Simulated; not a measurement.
A series of calculations on SiH6O

Part 1: Relaxation

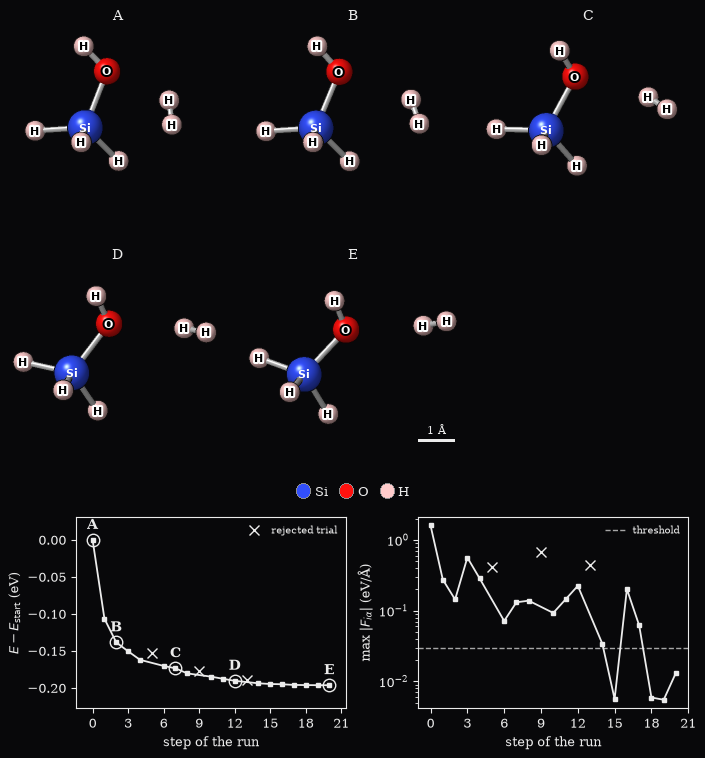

Frames of a relaxation of SiH6O, marked on the history of the run. A ball-and-stick model, seen from a free direction.

The run was meant to prepare an end point of a later path (reaction) calculation, from a guessed geometry; whether the relaxed structure still is that end point isn't judged here.

Method: RKS PBE/cc-pVDZ.

Input
```yaml
crystal:
  periodic: [false, false, false]
  atoms:
    - { symbol: Si, position_ang: [-0.13508, 0.130945, 0.078623] }
    - { symbol: O, position_ang: [-0.109372, 0.102156, 1.773317] }
    - { symbol: H, position_ang: [-0.994636, 0.229731, 2.167157] }
    - { symbol: H, position_ang: [1.288634, 0.306521, -0.372316] }
    - { symbol: H, position_ang: [-0.968544, 1.306966, -0.394362] }
    - { symbol: H, position_ang: [-0.732815, -1.11151, -0.543523] }
    - { symbol: H, position_ang: [1.290529, -2.003301, 0.809636] }
    - { symbol: H, position_ang: [1.091684, -1.730908, 1.449368] }
basis:
  gaussian: { orbitals: cc-pVDZ }
hamiltonian:
  xc: pbe
relax:
  f_tol: 0.03
  max_steps: 50
```

Command:
```bash
dft run input.yaml --threads 1 --pin off --max-ram 2048MiB --backend cpu --events-out ev --progress --plain --runs-dir out
```

> What happens along the run?

After 17 accepted moves (20 points after the start) the energy has fallen by 0.196 eV. The largest force component goes from 1.6 to 0.013 eV/Å. The line search rejected the trial steps at points 5, 9, 13 of the run, counted from 0. The forces were under the threshold at step 15 (counted from 0), but the run went on from there. The atom that moves furthest after the best rigid fit is H7 (1.64 Å). By element the largest moves are H 1.64 Å, O 0.57 Å, Si 0.53 Å. Among the contacts that change: H7–H8 0.723 → 0.772 Å, Si1–O2 1.695 → 1.711 Å. Bond angles that change, for instance: O2–Si1–H5 109.5° → 111.5°. From step 0 to 2: H7 moves most (0.38 Å), energy −0.138 eV. From step 2 to 7: H7 moves most (0.55 Å), energy −0.035 eV. From step 7 to 12: H7 moves most (0.48 Å), energy −0.017 eV. From step 12 to 20: H7 moves most (0.33 Å), energy −0.006 eV.

| step | E − E(0), eV | largest force component, eV/Å | note |
| --- | --- | --- | --- |
| 0 | 0.0000 | 1.6073 |  |
| 1 | -0.1064 | 0.2755 |  |
| 2 | -0.1384 | 0.1441 |  |
| 3 | -0.1503 | 0.5655 |  |
| 4 | -0.1618 | 0.2867 |  |
| 5 | -0.1524 | 0.4174 | rejected |
| 6 | -0.1701 | 0.0717 |  |
| 7 | -0.1733 | 0.1317 |  |
| 8 | -0.1802 | 0.1387 |  |
| 9 | -0.1767 | 0.6759 | rejected |
| 10 | -0.1845 | 0.0930 |  |
| 11 | -0.1874 | 0.1445 |  |
| 12 | -0.1902 | 0.2248 |  |
| 13 | -0.1890 | 0.4452 | rejected |
| 14 | -0.1935 | 0.0341 |  |
| 15 | -0.1945 | 0.0056 |  |
| 16 | -0.1948 | 0.2020 |  |
| 17 | -0.1957 | 0.0621 |  |
| 18 | -0.1959 | 0.0059 |  |
| 19 | -0.1961 | 0.0055 |  |
| 20 | -0.1961 | 0.0133 |  |

Limits of the set-up: the start holds two separate molecules, 2.2 Å apart at their closest, whose relative position is a soft coordinate and is computed without a dispersion correction.

Part 2: Relaxation

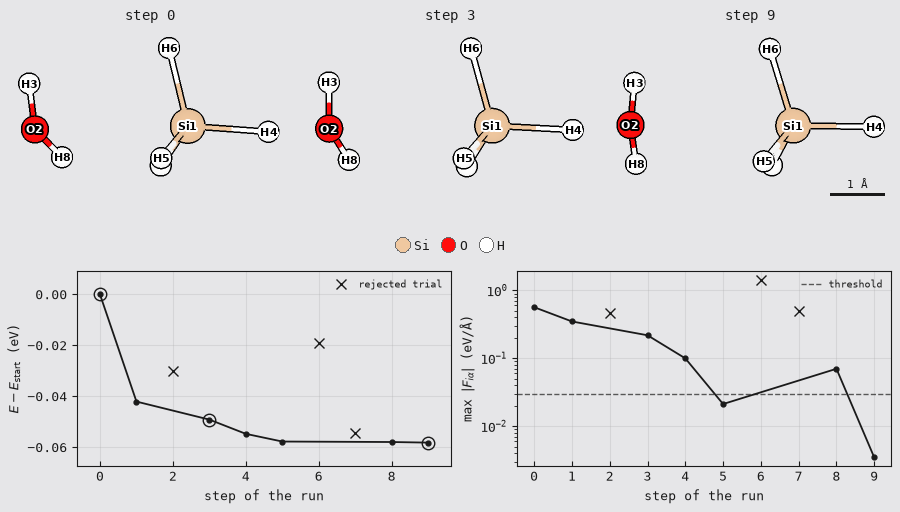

Frames of a relaxation of SiH6O, marked on the history of the run. The picture is a ball-and-stick view, seen at a tilt.

The run was meant to prepare an end point of a later path (reaction) calculation, from a guessed geometry; whether the relaxed structure still is that end point isn't judged here.

Theory: RKS PBE/cc-pVDZ.

Input
```yaml
crystal:
  periodic: [false, false, false]
  atoms:
    - { symbol: Si, position_ang: [0.370525, -0.219504, -0.373945] }
    - { symbol: O, position_ang: [-0.516273, -0.145597, 2.36958] }
    - { symbol: H, position_ang: [-1.066526, -0.954504, 2.361225] }
    - { symbol: H, position_ang: [1.04455, -0.363577, -1.722216] }
    - { symbol: H, position_ang: [0.12581, 1.239031, -0.115178] }
    - { symbol: H, position_ang: [-0.911908, -1.007466, -0.420823] }
    - { symbol: H, position_ang: [1.291486, -0.797326, 0.629577] }
    - { symbol: H, position_ang: [0.392735, -0.520457, 2.23968] }
basis:
  gaussian: { orbitals: cc-pVDZ }
hamiltonian:
  xc: pbe
relax:
  f_tol: 0.03
  max_steps: 50
```

Run as
```bash
dft run input.yaml --threads 1 --pin off --max-ram 2048MiB --backend cpu --events-out ev --progress --plain --runs-dir out
```

**What happens along the run?**

After 6 accepted moves (9 points after the start) the energy has fallen by 0.058 eV. The largest force component goes from 0.57 to 0.0035 eV/Å. The line search rejected the trial steps at points 2, 6, 7 of the run, counted from 0. The forces were under the threshold at step 5 (counted from 0), but the run went on from there. H8 moves most after the best rigid fit: 0.51 Å. Largest moves by element: H 0.51 Å, O 0.12 Å, Si 0.10 Å. Some distances before and after: Si1–H7 1.480 → 1.509 Å, O2–H8 0.992 → 0.978 Å. Cost: 13 s on 1 thread of AMD EPYC 7R43 64-Core Processor (Zen 3) (shared host), peak memory 0.12 GiB. From step 0 to 3: H8 moves most (0.25 Å), energy −0.049 eV. From step 3 to 9: H8 moves most (0.26 Å), energy −0.009 eV.

| step | E − E(0), eV | largest force component, eV/Å | note |
| --- | --- | --- | --- |
| 0 | 0.0000 | 0.5663 |  |
| 1 | -0.0420 | 0.3491 |  |
| 2 | -0.0301 | 0.4671 | rejected |
| 3 | -0.0491 | 0.2186 |  |
| 4 | -0.0547 | 0.0999 |  |
| 5 | -0.0577 | 0.0212 |  |
| 6 | -0.0191 | 1.4421 | rejected |
| 7 | -0.0542 | 0.4955 | rejected |
| 8 | -0.0579 | 0.0701 |  |
| 9 | -0.0582 | 0.0035 |  |

Part 3: Path

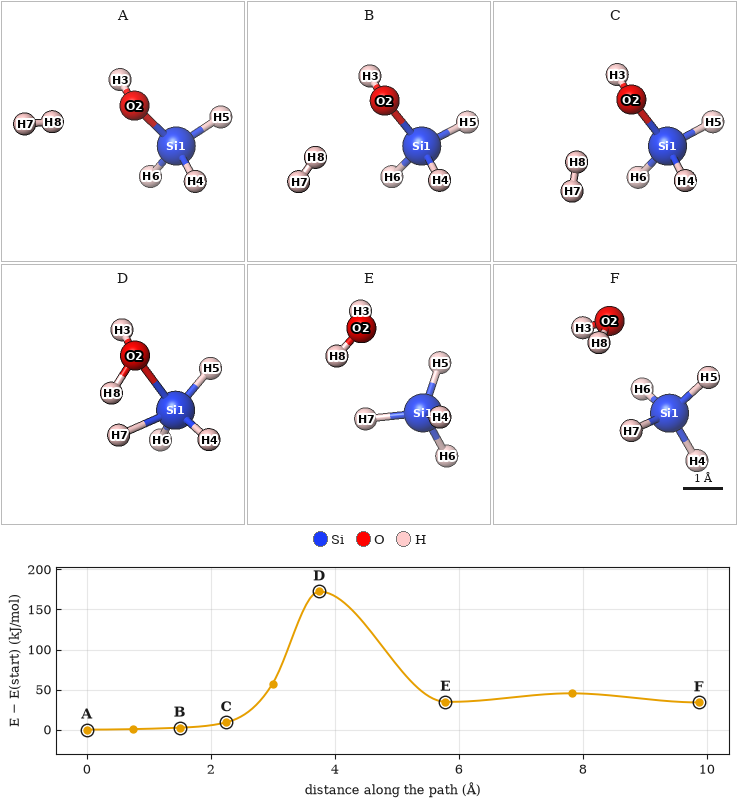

A search for the minimum-energy path of SiH6O, made up at the start of SiH$_{4}$O and H₂ by the nudged elastic band. Images are numbered from 0 (start) to 8 (end). Frames A to F are images 0, 2, 3, 5, 6, 8. The picture is a ball-and-stick view, seen at a tilt.

Computed with an electronic-structure code, RKS PBE/cc-pVDZ. Settings: 7 movable images; climbing image; force threshold 0.05 eV/Å; iteration limit 60; starting path through a guess of the saddle point.

Q: What happens along the path, and what is the barrier?

A: The path has more than one stage, and so few images may leave a stage unresolved. Breaking: H7–H8 (0.77 → 1.12 at the top → 2.56 Å), Si1–O2 (1.71 → 1.96 at the top → 3.06 Å). Forming: O2–H8 (2.43 → 1.16 at the top → 0.98 Å), Si1–H7 (4.52 → 1.79 at the top → 1.51 Å). The energy climbs by 172.5 kJ/mol to image 5 and then falls by 138.5 kJ/mol, so the end point sits at +33.9 kJ/mol. The profile has 2 maxima (images 5, 7) with a dip at image 6 (+34.7 kJ/mol), so the process runs in steps. The band converged in 20 iterations. The largest component of the band force went from 8.9 to 0.043 eV/Å. The climbing image converged on the top of the path. Its vibrational analysis gives one imaginary mode (1140i cm⁻¹), as a transition state must have.

Limits of the set-up: the start holds two separate molecules, 2.4 Å apart at their closest, whose relative position is a soft coordinate and is computed without a dispersion correction.
